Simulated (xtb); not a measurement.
# Calculation of the molecule and its ions, with input and output: GaHCl$_{2}$

GaHCl$_{2}$, computed with GFN2-xTB (xtb 6.7.1).

The geometry comes from this level: RDKit embedding + UFF.

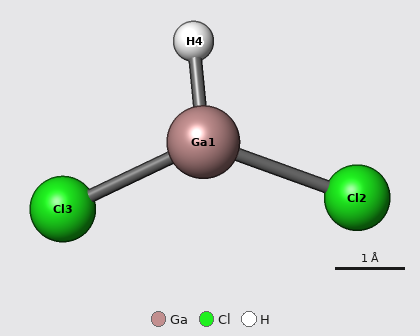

**Figure 1.** The input geometry (ball-and-stick view, seen on its broad side; atoms are numbered from 1 in the order of the input). Sticks mark near contacts. Bond lengths as drawn: Cl–Ga 2.38 to 2.43 Å and Ga–H 1.57 Å.

Results in brief:

| quantity | value |
| --- | --- |
| outcome | converged |
| electrons treated | 18 |
| total energy | −10.885372 hartree |
| dispersion energy | −0.002285 hartree |
| basis functions | 31 |
| hardware | 1 thread of Arm Neoverse V1, 24 GiB of memory available, shared host |
| peak memory | 0.08 GiB |

Notes:

Settings noted for this run: method = gfn2-xtb; task = vipea; x = {"max_iter": 50}; partner = base.

The input:
```python
from pathlib import Path
import subprocess as sp
from rdkit import Chem
from rdkit.Chem import AllChem

smiles = "[H][Ga]([Cl])[Cl]"
mol = Chem.AddHs(Chem.MolFromSmiles(smiles))
params = AllChem.ETKDGv3()
params.randomSeed = 95
AllChem.EmbedMolecule(mol, params)
AllChem.UFFOptimizeMolecule(mol)
Path("embedded.xyz").write_text(Chem.MolToXYZBlock(mol))

cmd = ["xtb", "-I", "xtb.inp", "--gfn", "2", "--dipole", "--molden", "--vipea", "--", "embedded.xyz"]
with open("xtb.out", "w") as log:
    sp.run(cmd, stdout=log, stderr=sp.DEVNULL)
print(open("xtb.out").read())
```

File xtb.inp:
```
$scc
   maxiterations=50
$end
```

File embedded.xyz:
```
4

Ga     0.011560    0.101184    0.439553
Cl     2.219972   -0.730716   -0.137042
Cl    -2.066063   -0.907994   -0.131060
H     -0.165469    1.537526   -0.171452
```

Command:
```bash
python run_xtb.py
```

The program's output:
```
* xtb version 6.7.1
   ID    Z sym.   atoms
    1   31 Ga     1
    2   17 Cl     2, 3
    3    1 H      4

           -------------------------------------------------
          |                Calculation Setup                |
           -------------------------------------------------

          program call               : xtb -I xtb.inp --gfn 2 --dipole --molden --vipea -- embedded.xyz
          coordinate file            : embedded.xyz
          omp threads                :                     1

           -------------------------------------------------
          |                 G F N 2 - x T B                 |
           -------------------------------------------------

      * Hamiltonian:
        H0-scaling (s, p, d)           1.850000    2.230000    2.230000
        zeta-weighting                 0.500000
      * Dispersion:
        s8                             2.700000
        a1                             0.520000
        a2                             5.000000
        s9                             5.000000
      * Repulsion:
        kExp                           1.500000    1.000000
        rExp                           1.000000
      * Coulomb:
        alpha                          2.000000
        third order                    shell-resolved
        anisotropic                    true
        a3                             3.000000
        a5                             4.000000
        cn-shift                       1.200000
        cn-exp                         4.000000
        max-rad                        5.000000

          ...................................................
          :                      SETUP                      :
          :.................................................:
          :  # basis functions                  31          :
          :  # atomic orbitals                  28          :
          :  # shells                           10          :
          :  # electrons                        18          :
          :  max. iterations                    50          :
          :  Hamiltonian                  GFN2-xTB          :
          :  restarted?                      false          :
          :  GBSA solvation                  false          :
          :  PC potential                    false          :
          :  electronic temp.          300.0000000     K    :
          :  accuracy                    1.0000000          :
          :  -> integral cutoff          0.2500000E+02      :
          :  -> integral neglect         0.1000000E-07      :
          :  -> SCF convergence          0.1000000E-05 Eh   :
          :  -> wf. convergence          0.1000000E-03 e    :
          :  Broyden damping             0.4000000          :
          :  net charge                          0          :
          :  unpaired electrons                  0          :
          ...................................................

 iter      E             dE          RMSdq      gap      omega  full diag
   1    -10.8624431 -0.108624E+02  0.239E+01    2.97       0.0  T
   2    -10.8890299 -0.265867E-01  0.161E+01    2.26       1.0  T
   3    -10.8880163  0.101352E-02  0.116E+00    2.51       1.0  T
   4    -10.8895892 -0.157290E-02  0.430E-01    2.32       1.0  T
   5    -10.8896169 -0.276178E-04  0.165E-01    2.35       1.0  T
   6    -10.8896284 -0.115769E-04  0.773E-02    2.35       1.0  T
   7    -10.8896344 -0.591977E-05  0.460E-02    2.36       1.1  T
   8    -10.8896363 -0.197120E-05  0.108E-02    2.35       4.6  T
   9    -10.8896364 -0.302423E-07  0.109E-02    2.36       4.6  T
  10    -10.8896364 -0.618769E-07  0.714E-03    2.36       7.0  T
  11    -10.8896365 -0.364985E-07  0.416E-03    2.36      12.0  T
  12    -10.8896365 -0.254117E-08  0.580E-04    2.36      86.3  T
  13    -10.8896365 -0.252074E-09  0.247E-04    2.36     202.2  T

   *** convergence criteria satisfied after 13 iterations ***

         #    Occupation            Energy/Eh            Energy/eV
      -------------------------------------------------------------
         1        2.0000           -1.0589453             -28.8154
       ...           ...                  ...                  ...
         3        2.0000           -0.5872719             -15.9805
         4        2.0000           -0.4567188             -12.4280
         5        2.0000           -0.4547633             -12.3747
         6        2.0000           -0.4446154             -12.0986
         7        2.0000           -0.4429463             -12.0532
         8        2.0000           -0.4393868             -11.9563
         9        2.0000           -0.4378758             -11.9152 (HOMO)
        10                         -0.3513053              -9.5595 (LUMO)
        11                         -0.1731744              -4.7123
        12                         -0.1192941              -3.2462
        13                         -0.1047111              -2.8493
        14                         -0.0475376              -1.2936
       ...                                ...                  ...
        28                          1.1128220              30.2814
      -------------------------------------------------------------
                  HL-Gap            0.0865704 Eh            2.3557 eV
             Fermi-level           -0.3945906 Eh          -10.7374 eV

 SCC (total)                   0 d,  0 h,  0 min,  0.004 sec
 SCC setup                      ...        0 min,  0.000 sec (  1.786%)
 Dispersion                     ...        0 min,  0.000 sec (  0.530%)
 classical contributions        ...        0 min,  0.000 sec (  0.139%)
 integral evaluation            ...        0 min,  0.001 sec ( 16.005%)
 iterations                     ...        0 min,  0.002 sec ( 56.273%)
 molecular gradient             ...        0 min,  0.001 sec ( 23.007%)
 printout                       ...        0 min,  0.000 sec (  1.926%)

         :::::::::::::::::::::::::::::::::::::::::::::::::::::
         ::                     SUMMARY                     ::
         :::::::::::::::::::::::::::::::::::::::::::::::::::::
         :: total energy             -10.885372200061 Eh    ::
         :: gradient norm              0.073535310800 Eh/a0 ::
         :: HOMO-LUMO gap              2.355701138009 eV    ::
         ::.................................................::
         :: SCC energy               -10.889635937687 Eh    ::
         :: -> isotropic ES            0.019342815687 Eh    ::
         :: -> anisotropic ES          0.002600399253 Eh    ::
         :: -> anisotropic XC          0.000220304132 Eh    ::
         :: -> dispersion             -0.002285374422 Eh    ::
         :: repulsion energy           0.004263737626 Eh    ::
         :: add. restraining           0.000000000000 Eh    ::
         :: total charge              -0.000000000000 e     ::
         :::::::::::::::::::::::::::::::::::::::::::::::::::::

           -------------------------------------------------
          |        vertical delta SCC IP calculation        |
           -------------------------------------------------

 iter      E             dE          RMSdq      gap      omega  full diag
   1    -10.3349268 -0.103349E+02  0.423E+00    2.36       0.0  T
   2    -10.3210114  0.139153E-01  0.473E+00    2.71       1.0  T
   3    -10.2771941  0.438173E-01  0.506E+00    2.55       1.0  T
   4    -10.2945954 -0.174013E-01  0.419E+00    2.60       1.0  T
   5    -10.3353044 -0.407090E-01  0.250E+00    2.76       1.0  T
   6    -10.3433585 -0.805406E-02  0.158E+00    2.77       1.0  T
   7    -10.3446255 -0.126703E-02  0.159E+00    2.78       1.0  T
   8    -10.3451871 -0.561583E-03  0.134E+00    2.78       1.0  T
   9    -10.3369829  0.820418E-02  0.204E+00    2.76       1.0  T
  10    -10.3415561 -0.457322E-02  0.148E+00    2.76       1.0  T
  11    -10.3449650 -0.340889E-02  0.763E-01    2.76       1.0  T
  12    -10.3453482 -0.383208E-03  0.644E-01    2.76       1.0  T
  13    -10.3463076 -0.959425E-03  0.212E-01    2.77       1.0  T
  14    -10.3462627  0.449172E-04  0.242E-01    2.77       1.0  T
  15    -10.3464069 -0.144161E-03  0.327E-02    2.77       1.5  T
  16    -10.3463996  0.730324E-05  0.643E-02    2.77       1.0  T
  17    -10.3464073 -0.767239E-05  0.106E-02    2.77       4.7  T
  18    -10.3464073 -0.697545E-07  0.523E-03    2.77       9.6  T
  19    -10.3464071  0.174319E-06  0.908E-03    2.77       5.5  T
  20    -10.3464073 -0.181054E-06  0.196E-03    2.77      25.6  T
  21    -10.3464073  0.127374E-08  0.119E-03    2.77      42.1  T
  22    -10.3464073 -0.868051E-09  0.728E-04    2.77      68.6  T
  23    -10.3464073 -0.112160E-08  0.320E-04    2.77     156.5  T
     SCC iter.                  ...        0 min,  0.003 sec
     gradient                   ...        0 min,  0.001 sec
------------------------------------------------------------------------
empirical IP shift (eV):    4.8455
delta SCC IP (eV):    9.9365
------------------------------------------------------------------------
           -------------------------------------------------
          |        vertical delta SCC EA calculation        |
           -------------------------------------------------

 iter      E             dE          RMSdq      gap      omega  full diag
   1    -11.1206132 -0.111206E+02  0.124E+01    5.13       0.0  T
   2    -11.1320060 -0.113928E-01  0.965E+00    4.86       1.0  T
   3    -11.1361737 -0.416774E-02  0.299E+00    4.48       1.0  T
   4    -11.1381315 -0.195770E-02  0.140E+00    4.60       1.0  T
   5    -11.1387288 -0.597396E-03  0.133E+00    4.55       1.0  T
   6    -11.1397011 -0.972258E-03  0.427E-01    4.57       1.0  T
   7    -11.1399432 -0.242123E-03  0.191E-01    4.56       1.0  T
   8    -11.1399866 -0.433967E-04  0.461E-02    4.57       1.1  T
   9    -11.1399851  0.150159E-05  0.624E-02    4.57       1.0  T
  10    -11.1399868 -0.168767E-05  0.292E-03    4.57      17.1  T
  11    -11.1399868 -0.627981E-08  0.138E-03    4.57      36.1  T
  12    -11.1399868 -0.171894E-08  0.128E-03    4.57      39.0  T
  13    -11.1399868 -0.745644E-09  0.855E-04    4.57      58.5  T
  14    -11.1399868 -0.301730E-09  0.139E-04    4.57     358.6  T
     SCC iter.                  ...        0 min,  0.002 sec
     gradient                   ...        0 min,  0.001 sec
------------------------------------------------------------------------
empirical EA shift (eV):    4.8455
delta SCC EA (eV):    1.9669
------------------------------------------------------------------------
           -------------------------------------------------
          |                Property Printout                |
           -------------------------------------------------

    * Orbital Energies and Occupations

         #    Occupation            Energy/Eh            Energy/eV
      -------------------------------------------------------------
         1        2.0000           -0.8820631             -24.0022
         2        2.0000           -0.8797567             -23.9394
         3        2.0000           -0.3544207              -9.6443
         4        2.0000           -0.2672752              -7.2729
         5        2.0000           -0.2641059              -7.1867
         6        2.0000           -0.2595864              -7.0637
         7        2.0000           -0.2575470              -7.0082
         8        2.0000           -0.2539630              -6.9107
         9        2.0000           -0.2525836              -6.8732
        10        1.0000           -0.1487513              -4.0477 (HOMO)
        11                          0.0190651               0.5188 (LUMO)
        12                          0.0803826               2.1873
        13                          0.0937015               2.5497
        14                          0.1539426               4.1890
        15                          0.2025322               5.5112
        16                          0.2178935               5.9292
        17                          0.2179500               5.9307
        18                          0.2194817               5.9724
        19                          0.2201454               5.9905
        20                          0.2205331               6.0010
        21                          0.2212288               6.0199
       ...                                ...                  ...
        28                          1.3197609              35.9125
      -------------------------------------------------------------
                  HL-Gap            0.1678163 Eh            4.5665 eV
             Fermi-level           -0.1327553 Eh           -3.6125 eV

     #   Z          covCN         q      C6AA      α(0)
     1  31          2.391     0.029   218.032    33.114
     2  17          0.737    -0.438   113.268    16.279
     3  17          0.755    -0.423   112.778    16.244
     4   1          0.900    -0.168     8.684     4.611

 Mol. C6AA /au·bohr⁶  :       1482.669627
 Mol. C8AA /au·bohr⁸  :      90137.551148
 Mol. α(0) /au        :         70.247795

Wiberg/Mayer (AO) data.
largest (>0.10) Wiberg bond orders for each atom

 ---------------------------------------------------------------------------
     #   Z sym  total        # sym  WBO       # sym  WBO       # sym  WBO
 ---------------------------------------------------------------------------
     1  31      2.650 --     3      0.934     2      0.901     4      0.816
     2  17      0.995 --     1      0.901
     3  17      1.026 --     1      0.934
     4   1      0.935 --     1      0.816
 ---------------------------------------------------------------------------

Topologies differ in total number of bonds
Writing topology from bond orders to xtbtopo.mol

MOs/occ written to file <molden.input>

molecular dipole:
                 x           y           z       tot (Debye)
 q only:       -0.134       0.849       0.297
   full:       -0.103       1.147       0.203       2.972
molecular quadrupole (traceless):
                xx          xy          yy          xz          yz          zz
 q only:      -12.407      -0.213       3.620       0.076      -0.261       8.788
  q+dip:      -16.235      -0.700       5.423       0.110      -0.514      10.813
   full:      -17.712      -0.583       5.570      -0.051       0.004      12.142

           -------------------------------------------------
          | TOTAL ENERGY              -11.135722561003 Eh   |
          | GRADIENT NORM               0.041926435219 Eh/α |
          | HOMO-LUMO GAP               4.566514898583 eV   |
           -------------------------------------------------

------------------------------------------------------------------------
------------------------------------------------------------------------
 total:
 *  cpu-time:     0 d,  0 h,  0 min,  0.020 sec
 * ratio c/w:     1.000 speedup
 SCF:
 *  cpu-time:     0 d,  0 h,  0 min,  0.012 sec
 * ratio c/w:     1.000 speedup
```
